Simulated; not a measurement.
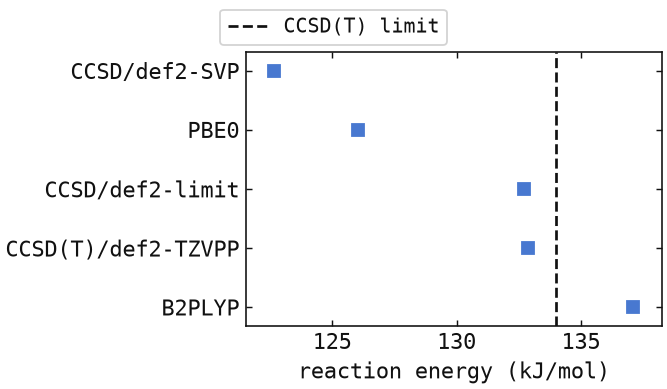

Electronic reaction energy of CH₅FOSSi (CO[SiH](F)S) + H₂ ([H][H]) → CH₆OSSi (CO[SiH2]S) + HF (F) (SMILES in brackets) at several levels (functionals in def2-TZVPP unless a basis is named), isolated molecules at PBE0-D4 triple-zeta geometries, minima by their frequencies, no zero-point or thermal terms. The line is frozen-core CCSD(T) at the basis limit (MP2 extrapolated from triple and quadruple zeta, plus CCSD(T) less MP2 in a smaller set). B2PLYP holds a correlation term that converges slowly with the basis, so part of the distance to the limit is basis error. No dispersion term is added to B2PLYP. The distance of CCSD/def2-SVP and CCSD(T)/def2-TZVPP to the limit includes basis error.

### Which level comes closest to the line (CCSD(T) limit), and which misses most?

Closest CCSD(T)/def2-TZVPP (132.9 kJ/mol), against 134.0 kJ/mol; farthest CCSD/def2-SVP (122.7 kJ/mol).

### What do zero-point energy and temperature add?

Zero-point change 11.5 kJ/mol; at 298.15 K and 1 bar the CCSD(T) limit plus thermal terms gives an enthalpy of reaction of 143.4 and a free energy of 136.7 kJ/mol (harmonic PBE0-D4 modes, ideal gas).

Caveats: one conformer of each flexible molecule.
